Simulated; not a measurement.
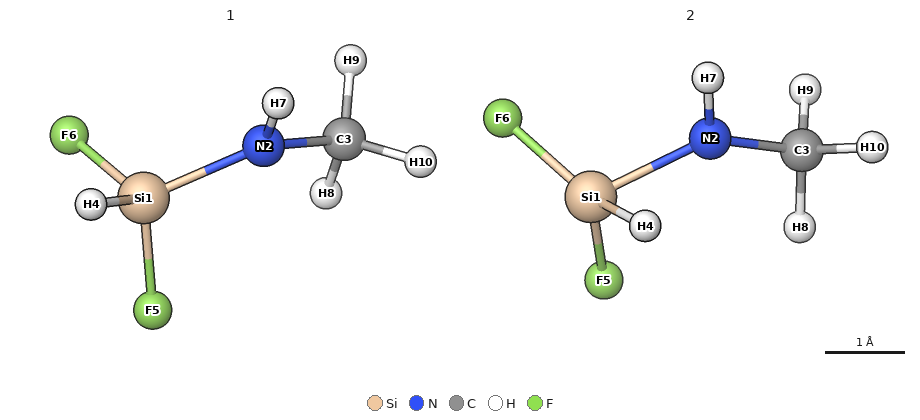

Two geometries of CH5F2NSi (started from a transition state, displaced along its imaginary mode), drawn at one scale. One is the start of a relaxation, the other its converged end. Style: ball-and-stick. Shown from a free direction.

The calculation used RKS PBE0-D4/def2-TZVP. Settings: force threshold 0.005 eV/Å; at most 200 steps.

Which of the two is the end point?

Answer. Structure 1 is the relaxed one. After 18 accepted moves (20 points after the start) the energy has fallen by 2.256 eV. Largest force component: 1.9 eV/Å at the start, 0.0013 eV/Å at the end. The line search rejected the trial steps at points 11, 12 of the run, counted from 0. The atom that moves furthest after the best rigid fit is H4 (1.24 Å). By element the largest moves are H 1.24 Å, F 0.72 Å, N 0.22 Å, C 0.21 Å, Si 0.18 Å. Near-neighbour distances that change, for instance: Si1–H4 1.524 → 1.471 Å, N2–C3 1.412 → 1.450 Å, Si1–F6 1.623 → 1.592 Å, Si1–N2 1.704 → 1.681 Å. Among the angles between lasting bonds that change: N2–Si1–H4 67.3° → 110.1°, H4–Si1–F6 141.4° → 108.2°, Si1–N2–H7 111.8° → 117.9°. Among other motions, groups turn about Si1–N2 by about 45°.

The PBE0-D4/def2-TZVP run behind this (10 atoms in its input) needed 33 s (wall time) on 4 threads (processor not recorded). The program was a development build.
